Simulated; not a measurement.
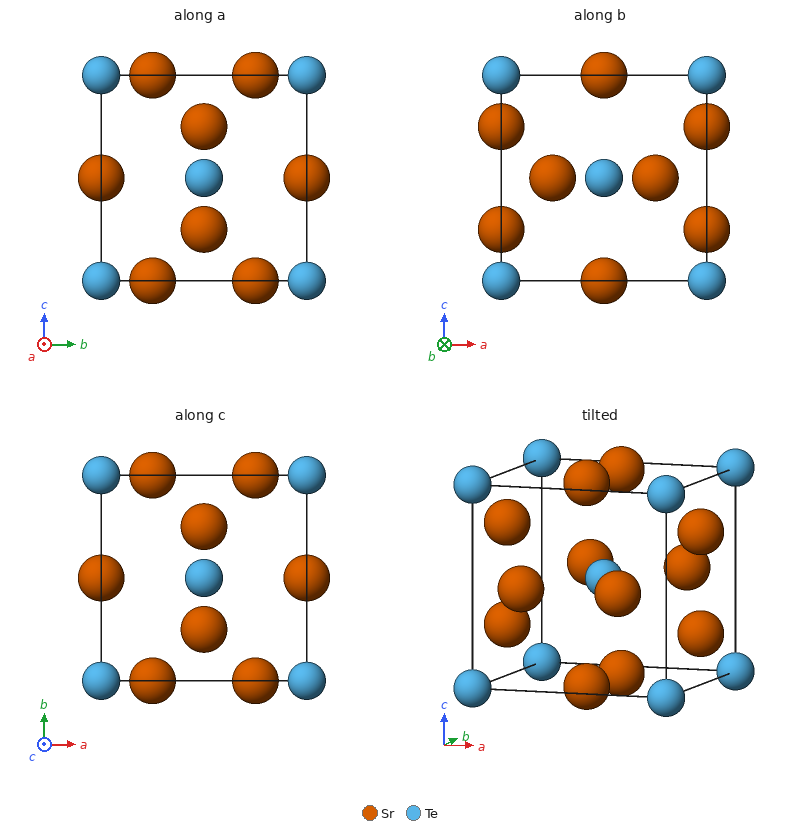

View along the a axis, along the b axis, along the c axis and slightly off an axis, drawn as a spheres-only model. The conventional unit cell is outlined; an atom on or near a face, edge or corner is repeated at each equivalent position.

Lattice parameters: a = 6.987 Å, b = 6.987 Å, c = 6.987 Å, α = 90.00°, β = 90.00°, γ = 90.00°.

**Reconstruct the structure as a table of Wyckoff sites.**

Space group Pm-3n (No. 223).
```csv
atom,site,x,y,z
Sr,6c,0.0000,0.5000,0.2500
Te,2a,0.0000,0.0000,0.0000
```

The structure was taken from a structure type filled with these elements by a generator (whether the compound takes this form wasn't checked). Earlier steps of the study may have refined or changed the cell and positions. A calculation with the program used it as input.

The PBE single point behind this (8 atoms in its input) took 10 s of wall time on one thread of Arm Neoverse V2, with a peak memory of 0.54 GiB. The host was shared with other jobs. The program was a development build.
